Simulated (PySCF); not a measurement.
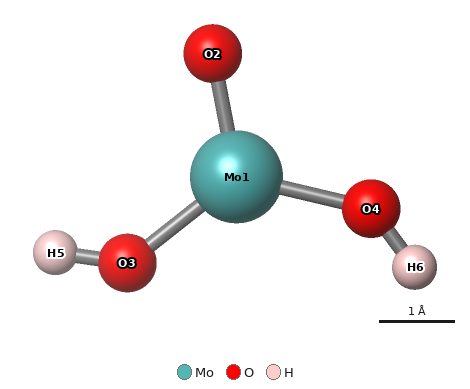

**Figure 1.** The input geometry (ball-and-stick view, seen on its broad side; atoms are numbered from 1 in the order of the input). Sticks mark near contacts.

# Frequency calculation of MoH$_{2}$O$_{3}$

System: MoH$_{2}$O$_{3}$.
Method: RKS-based PBE, Mo def2-SVP with ECP28, O def2-SVP, H def2-SVP; non-relativistic Hamiltonian with a scalar-relativistic core potential; density fitting (PySCF 2.14.0).

## Input
```python
from pyscf import gto, scf, dft
mol = gto.M(atom='''
Mo     0.000977    -0.007850     0.000000
O     -0.000003    -1.683200     0.000000
O      1.656287     0.846630     0.000000
O     -1.691503     0.748850     0.000000
H      2.577227     0.528750     0.000000
H     -2.113253     1.625960     0.000000''',
    basis={'Mo': 'def2-SVP', 'O': 'def2-SVP', 'H': 'def2-SVP'},
    ecp={'Mo': 'def2-SVP'},
    charge=0, spin=0)
mf = dft.RKS(mol, xc='PBE')
mf.grids.atom_grid = (75, 302)
aux = {'Mo': 'def2-universal-JKFIT', 'O': 'def2-universal-JKFIT', 'H': 'def2-universal-JKFIT'}
mf = mf.density_fit(auxbasis=aux)
mf.conv_tol = 1e-09
mf.diis_space = 10
mf.max_cycle = 60
mf.verbose = 4
mf.kernel()
```

The script is an equivalent of the set-up of the self-consistent field. The run itself was carried out by a driver, which started from the orbitals of the step before it where there was one and computed the further properties.

Machine: 2 threads of Arm Neoverse V1, 112 GiB of memory available, shared host.

Launched with:
```bash
OMP_NUM_THREADS=2 python axn.py task.json out
```

## Log
```
init E= -294.787562647471
  HOMO = -0.157380204552627  LUMO = -0.12410361593713  gap/eV = 0.90550
cycle= 1 E= -294.787562647297  delta_E= 1.74e-10  |g|= 2.93e-05  |ddm|= 2.69e-05
  HOMO = -0.157377609267481  LUMO = -0.124102846259596  gap/eV = 0.90545
cycle= 2 E= -294.787562644807  delta_E= 2.49e-09  |g|= 0.000111  |ddm|= 0.000101
  HOMO = -0.157379078544697  LUMO = -0.124102879071952  gap/eV = 0.90549
cycle= 3 E= -294.787562647425  delta_E= -2.62e-09  |g|= 1.73e-05  |ddm|= 8.06e-05
  HOMO = -0.157379609398486  LUMO = -0.124103417950572  gap/eV = 0.90549
cycle= 4 E= -294.787562647485  delta_E= -5.99e-11  |g|= 6.15e-07  |ddm|= 1.14e-05
  HOMO = -0.157379481177198  LUMO = -0.124103280959318  gap/eV = 0.90549
Extra cycle  E= -294.787562647484  delta_E= 9.66e-13  |g|= 2.06e-06  |ddm|= 2.26e-06
converged SCF energy = -294.787562647484
```

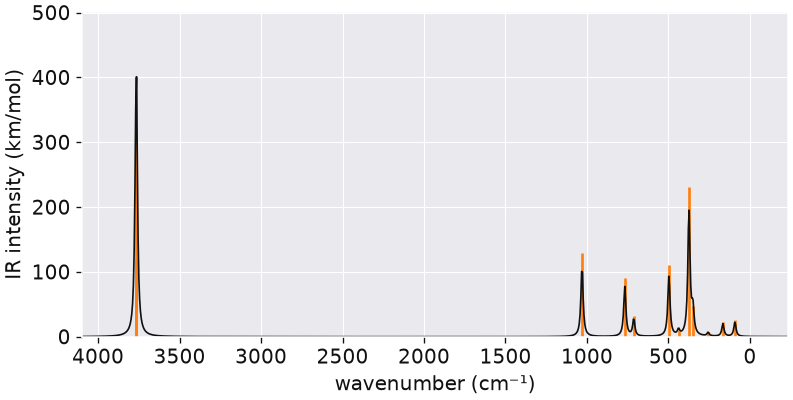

**Figure 2.** Harmonic infrared spectrum, unscaled: sticks (degenerate modes added up, dark ones marked on the axis) with a Lorentzian envelope of 16 cm⁻¹ full width, scaled to the tallest stick. 12 modes from 92 to 3770 cm⁻¹, none imaginary. The strongest line is at 3765 cm⁻¹ (401 km/mol). All modes, in cm⁻¹ (km/mol): 92 (26), 166 (23), 256 (6.5), 350 (47), 374 (231), 438 (10.1), 497 (111), 713 (31), 768 (91), 1031 (129), 3765 (401), 3770 (119).

## Summary

| quantity | value |
| --- | --- |
| outcome | converged |
| total energy | −294.787563 hartree |
| HOMO | −4.28 eV |
| LUMO | −3.38 eV |
| zero-point energy | 0.027841 hartree |
| dipole moment | 2.94 D |
| wavenumbers, lowest and highest | 92 and 3770 cm⁻¹ |
| wall time | 1.7 min (CPU time 3.1 min) |
| peak memory | 1.2 GiB |

The run takes a singlet; with an open-shell metal another spin state may lie lower.
